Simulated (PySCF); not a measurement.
# Atomic calculation, with input and output: Pd²⁺

Pd²⁺, configuration 1s2 2s2 2p6 3s2 3p6 3d10 4s2 4p6 4d8, multiplicity 3. Computed at this level: unrestricted HF, jorge-DZP-DKH, spin-free X2C-1e, Gaussian nucleus (PySCF).

## Input file
```python
from pyscf import gto, scf, dft, mp, cc
import basis_set_exchange as bse
mol = gto.M(atom="Pd 0 0 0", charge=2, spin=2, symmetry="D2h",
            basis=gto.basis.parse(bse.get_basis("jorge-DZP-DKH", elements=["Pd"], fmt="nwchem", header=False)),
            nucmod="G")
mf = scf.UHF(mol).sfx2c1e()
mf.irrep_nelec = {'Ag': (8, 6), 'B1g': (2, 2), 'B2g': (2, 2), 'B3g': (2, 2), 'B1u': (3, 3), 'B2u': (3, 3), 'B3u': (3, 3)}
mf.kernel()
```

The script is an equivalent of what the driver set up; the driver computed the properties (radii, ⟨L²⟩, response) afterwards. It also set what the script leaves out: max_cycle = 50, level_shift = 0.1, guess = minao. It held the occupations shell by shell, which the script's counts by irreducible representation don't always enforce.

Launched within a batch (the task file carries these settings):
```bash
OMP_NUM_THREADS=1 python <driver script> TASK.json OUT
```

## Output (extracts)
```
damping factor = 0
level_shift factor = 0.1
DIIS = <class 'pyscf.scf.diis.CDIIS'>
diis_start_cycle = 1
diis_space = 10
diis_damp = 0
SCF conv_tol = 1e-09
SCF conv_tol_grad = None
number electrons alpha = 23  beta = 21
irrep_nelec {'Ag': (8, 6), 'B1g': (2, 2), 'B2g': (2, 2), 'B3g': (2, 2), 'Au': (0, 0), 'B1u': (3, 3), 'B2u': (3, 3), 'B3u': (3, 3)}
alpha HOMO (B2g) = -0.407781819499152  LUMO (B3u) = 0.152044147350139

WARN: HOMO -0.407781819499152 >= LUMO -0.407781819562359

cycle= 1 E= -5039.15581049405  delta_E= 0.481  |g|= 0.533  |ddm|= 1.16
alpha HOMO (B2g) = -1.30238266942397  LUMO (B3u) = -0.324864897959309
  HOMO = -1.25060365321  LUMO = -0.582626184786  gap/eV = 18.17659
cycle= 2 E= -5039.25525334093  delta_E= -0.0994  |g|= 0.15  |ddm|= 0.565
alpha HOMO (B2g) = -1.18990506827016  LUMO (B3u) = -0.297158197674776
  HOMO = -1.13608411579  LUMO = -0.456281209597  gap/eV = 18.49838
cycle= 3 E= -5039.25916977058  delta_E= -0.00392  |g|= 0.0195  |ddm|= 0.131
alpha HOMO (B2g) = -1.18610924319136  LUMO (B3u) = -0.295018939508097
  HOMO = -1.13141541596  LUMO = -0.448980814541  gap/eV = 18.56999
cycle= 4 E= -5039.25924792601  delta_E= -7.82e-05  |g|= 0.00344  |ddm|= 0.0172
alpha HOMO (B2g) = -1.18558134475509  LUMO (B3u) = -0.294587720319306
  HOMO = -1.13042074326  LUMO = -0.447670958651  gap/eV = 18.57857
cycle= 5 E= -5039.25925369482  delta_E= -5.77e-06  |g|= 0.000632  |ddm|= 0.00442
alpha HOMO (B2g) = -1.18567277260992  LUMO (B3u) = -0.294562609084217
  HOMO = -1.1303411061  LUMO = -0.447695202024  gap/eV = 18.57574
cycle= 6 E= -5039.25925404296  delta_E= -3.48e-07  |g|= 0.000152  |ddm|= 0.000884
alpha HOMO (B2g) = -1.18569081986709  LUMO (B3u) = -0.294553066755746
  HOMO = -1.13030639331  LUMO = -0.447695216044  gap/eV = 18.57480
cycle= 7 E= -5039.2592540651  delta_E= -2.21e-08  |g|= 1.85e-05  |ddm|= 0.000251
alpha HOMO (B2g) = -1.18569255148791  LUMO (B3u) = -0.294552298572647
  HOMO = -1.13030463022  LUMO = -0.44769496642  gap/eV = 18.57476
cycle= 8 E= -5039.2592540654  delta_E= -2.96e-10  |g|= 2.1e-06  |ddm|= 3.08e-05
converged SCF energy = -5039.2592540654  <S^2> = 2.0028323  2S+1 = 3.0018876
```

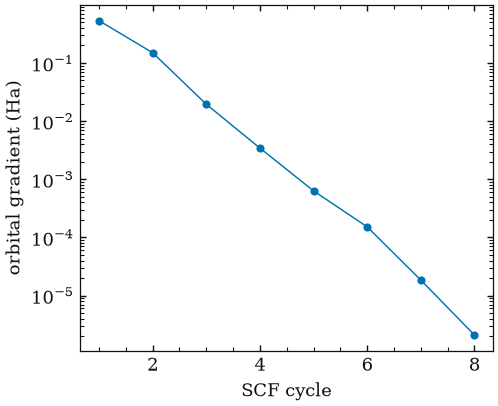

*Convergence: orbital gradient against the SCF cycle.*

The residual falls at every step. It goes from 0.53 to 2.1×10⁻⁶ in 8 steps.

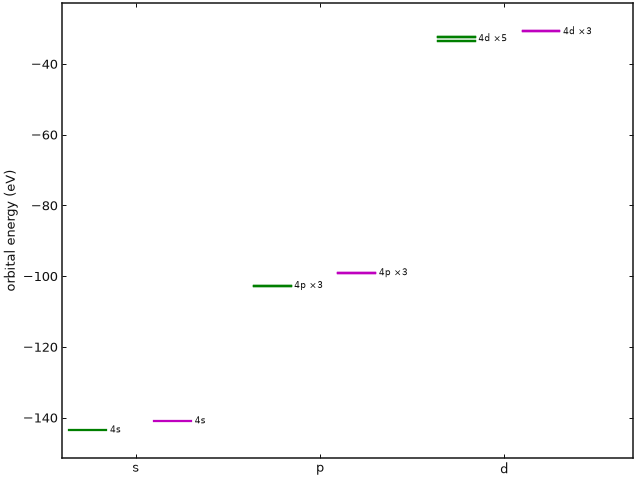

*Orbital energies of the mean field, from the top down to −143.5 eV, by angular momentum, α spin at the left of each column and β at the right; ×n counts the orbitals under one label.*

The highest filled orbital is 4d β at −30.8 eV, the lowest empty one d β at −12.2 eV.

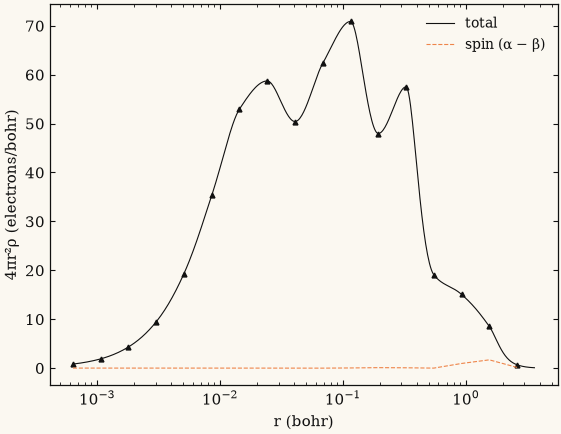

*Spherically averaged radial density 4πr²ρ of the mean field and its spin part; markers are the stored points, which are sparse, and the line is a monotone interpolation between them.*

The largest stored value is 70.9 electrons/bohr at r = 0.12 bohr. Root-mean-square radii of the shells: 3d 0.384, 3s 0.402, 3p 0.404, 4s 0.989, 4p 1.08, 4d 1.62 bohr.

## Results in brief

| quantity | value |
| --- | --- |
| outcome | converged |
| total energy | −5039.2593 hartree |
| ⟨S²⟩ | 2.003 |
| ⟨L²⟩ | 12.02 |
| SCF iterations | 8 |
| hardware | 1 thread of Arm Neoverse N1, 40 GiB of memory available, shared host |

## Notes

Radii and densities are those of the two-component orbitals, without the picture-change correction, so the innermost s shells come out slightly too small (about 1 % for 1s near Z = 40, more for heavier atoms). Caveats: level shift left on, which raises the virtual orbital energies.

The PySCF run behind this needed 0.36 s on one thread of Arm Neoverse N1. The machine was shared with other jobs. Work shared with other runs, such as the integrals, isn't counted.
